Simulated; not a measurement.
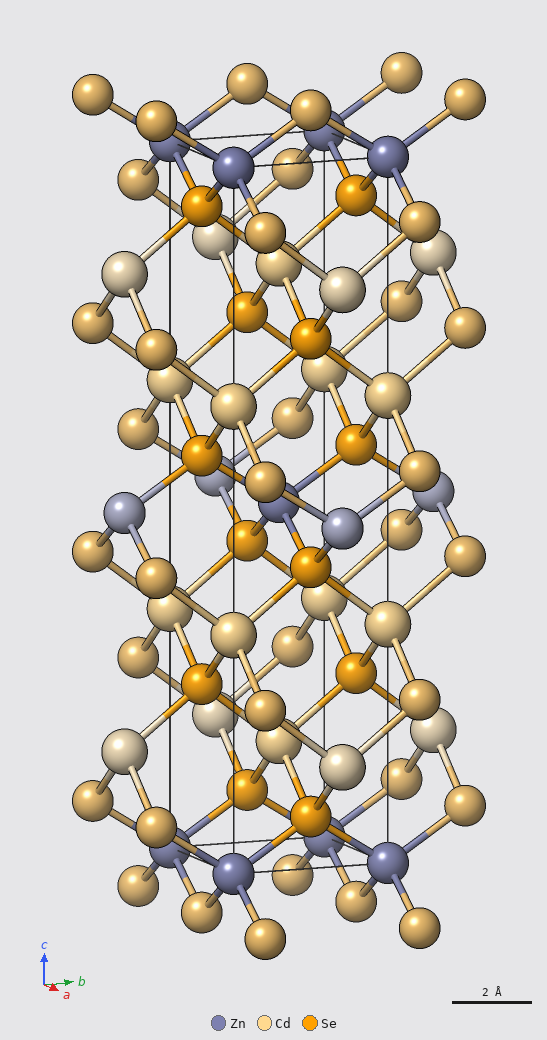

Shown here is a ball-and-stick view of the crystal, taken slightly off an axis. Thin lines show the conventional unit cell, with boundary atoms drawn in all their periodic places. Periodic images bonded to atoms of the box are shown as well, in fainter colours.

ZnCd₂Se₃, space group I-4m2 (No. 119), a = 4.254 Å, b = 4.254 Å, c = 18.269 Å, α = 90.00°, β = 90.00°, γ = 90.00°. Origin of the cell: a structure type filled with these elements by a generator (whether the compound takes this form wasn't checked). Earlier steps of the study may have refined or changed the cell and positions. A calculation with the program used it as input.

This one geometry was computed with an electronic-structure code (DFT, plane waves, PAW) at three levels of theory: LDA, r2SCAN and PBE.

Q: Which level gives the highest pressure at this volume, and what does that say about its equilibrium volume?

A: Highest: PBE (0.0 GPa), which points to the largest equilibrium volume. Lowest, with the smallest volume: LDA (-4.6 GPa). Levels within 0.5 GPa of each other can't be told apart.

Q: How does the band gap change with the level of theory?

A: LDA: a gap of 0.34 eV, direct; PBE: a gap of 0.61 eV, direct; r2SCAN: a gap of 1.11 eV, direct.

Q: Collect the results in a table.

A:
| level | cutoff (eV) | k-mesh of the run's cell | gap (eV) | pressure (GPa) |
| --- | --- | --- | --- | --- |
| LDA | 420 | 10×10×10 | 0.34 | -4.6 |
| r2SCAN | 500 | 10×10×10 | 1.11 | -1.7 |
| PBE | 420 | 10×10×10 | 0.61 | 0.0 |

Gaps are taken on the k-mesh, the band path or extra points of each run.

Wall-clock times with 6 atoms in the input: LDA single point, 5.7 min; PBE single point, 6.4 min; r2SCAN single point, 9.9 min. They ran on one thread of Intel Xeon Platinum 8488C (Sapphire Rapids). Launch command: `dft run input.yaml --threads 1 --pin off --max-ram 2560MiB --backend cpu --events-out ev --progress --plain --runs-dir out`. Each time covers all that its run computed. The hosts were shared with other jobs. The program was a development build.
